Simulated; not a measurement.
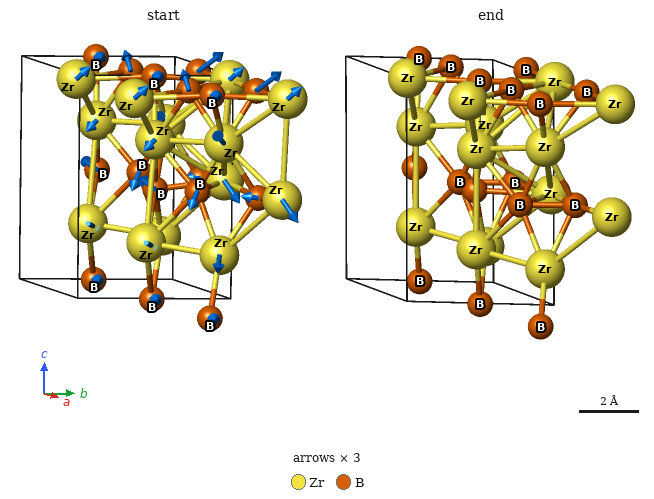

The structure of a crystal of ZrB (a generated structure, set up in P1) (coarse preliminary run) before (left) and after (right) a relaxation, at one scale. The blue arrows give the displacements (the part carried along by the change of the cell is left out), 3 times their true length.

Style: ball-and-stick. Shown: the cell of the calculation, reduced to other axes, repeated 2 × 1 × 1 with one cell outlined, slightly off an axis. Lengths and directions refer to the drawn axes.

All numbers below come from an electronic-structure code, DFT PBE, scalar-relativistic, plane waves, PAW. Settings: plane-wave cutoff 420 eV; k-point mesh 6 × 6 × 4; occupations gaussian; smearing width 0.2 eV; no spin polarisation; cell and atoms relaxed; force threshold 0.025 eV/Å; at most 60 steps.

### Summarise the run.

The run was cut off at its time limit before the relaxation converged, so the last structure is only a point on the way. The largest move relative to the cell is that of a B atom, 0.45 Å roughly along [−3 3 1]. By element the largest moves are B 0.45 Å, Zr 0.43 Å. The drawn cell changes as follows: a 5.059 → 5.203 Å (+2.8 %), b 5.234 → 5.045 Å (−3.6 %), c 7.691 → 7.667 Å (−0.3 %), α 88.9° → 90.5°, β 88.5° → 90.5°, γ 62.1° → 59.4°; the volume changes by −3.7 %. Some distances before and after: B–B 2.791 → 1.994 Å, B–Zr 2.926 → 2.306 Å, B–B 2.433 → 1.914 Å, B–Zr 2.921 → 2.407 Å. Among the angles between lasting bonds that change: Zr–B–Zr 103.4° → 79.6°, Zr–B–Zr 98.3° → 121.2°, Zr–B–Zr 114.4° → 91.7°. The space group stays P1 (No. 1). Over 3 geometry steps the energy falls by 458 meV per atom. Largest force component: 4.1 eV/Å at the start, 1.9 eV/Å at the end. Pressure: 6.30 GPa at the start and 2.75 GPa at the end.

Run time: the PBE cell relaxation behind this (12 atoms in its input) was stopped at its time limit after 5.6 min of wall time on one thread of Arm Neoverse V2, with a peak memory of 0.78 GiB. Command: `dft run input.yaml --threads 1 --pin off --max-ram 2560MiB --backend cpu --events-out ev --progress --plain --runs-dir out`. The host was shared, so the time is rough. The program was a development build.
